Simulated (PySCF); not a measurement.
**C4H11NSi2: NMR shielding calculation**

The run: NMR shielding calculation of C4H11NSi2. Method and program: GIAO PBE0/6-311G** NMR shielding, non-relativistic, gas phase (PySCF 2.14.0).

The geometry comes from this level: GFN2-xTB. Figures and captions count atoms from 1; the log counts them from 0 in places.

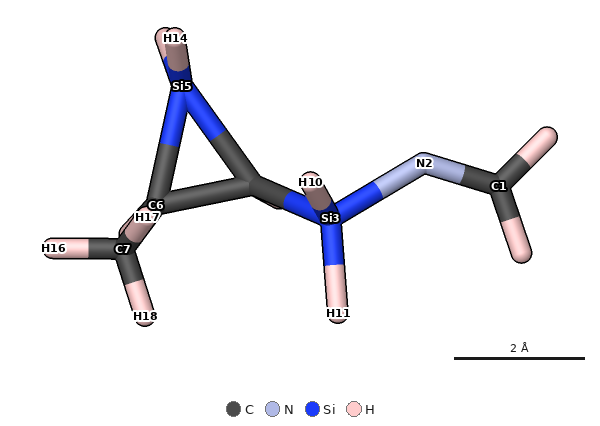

Figure 1. The input geometry (stick view, seen at a tilt; atoms are numbered from 1 in the order of the input).

## The input
```
{"job": {"kind": "nmr", "xc": "PBE0", "basis": "6-311G**", "pop": false}, "charge": 0, "multiplicity": 1}
C      3.572243    -0.504839    -0.198355
N      2.461772    -0.217382     0.284835
Si     0.877118    -0.875436     0.096279
C     -0.102795     0.596317    -0.543567
Si    -0.954472     1.872058     0.562666
C     -1.641714     0.554126    -0.598941
C     -2.352918    -0.673870    -0.086138
H      3.757719    -1.325373    -0.899839
H      4.445849     0.082484     0.077635
H      0.546471    -1.267888     1.468455
H      0.749889    -2.040669    -0.797515
H      0.335735     1.013424    -1.446883
H     -0.992869     3.259878     0.130597
H     -1.056069     1.625577     1.989127
H     -2.046532     0.871632    -1.557004
H     -3.425285    -0.493166    -0.020869
H     -1.991296    -0.949591     0.900627
H     -2.191604    -1.520966    -0.753524
```

The first line tells a small driver script what to run in PySCF; the rest is the geometry in Å.

Machine: 1 CPU thread, shared host.

Launch command:
```bash
OMP_NUM_THREADS=1 python <driver script> task.json out
```

## The program's output
```
coarse grid: 15480 points
cycle   1  E = -792.2078006236  dE =  6.743e-01  |g| = 5.789e-01  |ddm| = 3.323e+00
cycle   2  E = -792.0674196111  dE =  1.404e-01  |g| = 9.393e-01  |ddm| = 1.409e+00
cycle   3  E = -792.2875014174  dE = -2.201e-01  |g| = 1.169e-01  |ddm| = 9.731e-01
cycle   4  E = -792.2899701863  dE = -2.469e-03  |g| = 5.198e-02  |ddm| = 1.013e-01
cycle   5  E = -792.2905408063  dE = -5.706e-04  |g| = 1.743e-02  |ddm| = 4.956e-02
cycle   6  E = -792.2906165954  dE = -7.579e-05  |g| = 3.973e-03  |ddm| = 1.920e-02
cycle   7  E = -792.2906201203  dE = -3.525e-06  |g| = 5.831e-04  |ddm| = 3.718e-03
final grid: 138768 points
cycle   8  E = -792.2877468394  dE = -3.418e-05  |g| = 8.015e-03  |ddm| = 2.691e-02
cycle   9  E = -792.2877329463  dE =  1.389e-05  |g| = 1.073e-02  |ddm| = 1.638e-02
cycle  10  E = -792.2877625294  dE = -2.958e-05  |g| = 1.391e-03  |ddm| = 1.016e-02
cycle  11  E = -792.2877630260  dE = -4.966e-07  |g| = 2.875e-04  |ddm| = 1.325e-03
cycle  12  E = -792.2877630401  dE = -1.407e-08  |g| = 1.604e-04  |ddm| = 2.942e-04
cycle  13  E = -792.2877630460  dE = -5.970e-09  |g| = 3.205e-05  |ddm| = 1.570e-04
cycle  14  E = -792.2877630462  dE = -2.085e-10  |g| = 9.370e-06  |ddm| = 3.116e-05
```

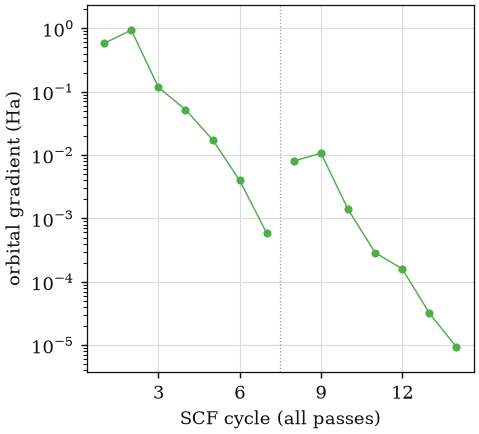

Figure 2. Convergence of the self-consistent field: orbital gradient against the SCF cycle. The dotted line marks the change from a coarse to the final integration grid. The first 7 cycles use a coarse grid, the final grid takes over at cycle 8, and the field converges after 14 cycles in all.

```
converged SCF energy = -792.2877630462

GIAO shielding tensors (ppm)
atom      isotropic    diamagn.    paramagn.     s11        s22        s33       span
  0 C       22.926     250.665    -227.738    -71.412     10.575    129.615    201.027
  1 N     -148.185     331.827    -480.012   -552.931   -177.418    285.793    838.723
  2 Si     382.083     880.408    -498.325    346.167    370.802    429.280     83.112
  3 C      187.182     253.606     -66.425    154.334    195.977    211.234     56.900
  4 Si     488.593     881.489    -392.896    385.481    393.334    686.964    301.483
  5 C      179.125     250.350     -71.225    155.306    175.018    207.050     51.743
  6 C      171.609     245.061     -73.452    158.072    164.122    192.633     34.561
  7 H       23.106      29.356      -6.250     21.128     22.266     25.924      4.796
  8 H       23.339      28.492      -5.153     21.997     23.126     24.894      2.897
  9 H       26.688      30.943      -4.255     23.894     25.360     30.810      6.916
 10 H       26.272      30.764      -4.492     22.658     25.006     31.151      8.493
 11 H       31.741      33.003      -1.262     25.612     28.506     41.104     15.493
 12 H       29.057      30.667      -1.610     23.667     26.249     37.255     13.588
 13 H       29.254      30.962      -1.708     23.864     27.808     36.089     12.225
 14 H       30.490      31.604      -1.114     24.133     28.460     38.877     14.744
 15 H       30.322      28.892       1.430     25.234     27.775     37.957     12.722
 16 H       31.146      30.525       0.621     26.987     29.860     36.591      9.604
 17 H       30.186      30.206      -0.020     25.329     28.196     37.034     11.705
```

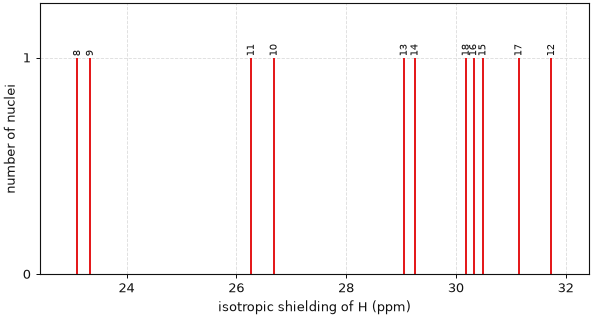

Figure 3. Isotropic shieldings of the hydrogen nuclei in this fixed geometry, labelled by atom number; shielding grows to the right, so chemical shift grows to the left. The least shielded is H8 (23.1 ppm), the most shielded H12 (31.7 ppm).

## Summary

```csv
quantity,value
outcome,converged
total energy,−792.287763 hartree
HOMO,−6.51 eV
LUMO,−0.51 eV
dipole moment,1.08 D
"isotropic shielding, C",22.9 to 187.2 ppm
"isotropic shielding, N",−148.2 ppm
"isotropic shielding, Si",382.1 to 488.6 ppm
"isotropic shielding, H",23.1 to 31.7 ppm
wall time,94 s
peak memory,0.89 GiB
```

Hardware used: one thread of Intel Xeon at 2.5 GHz. The machine was shared with other jobs.
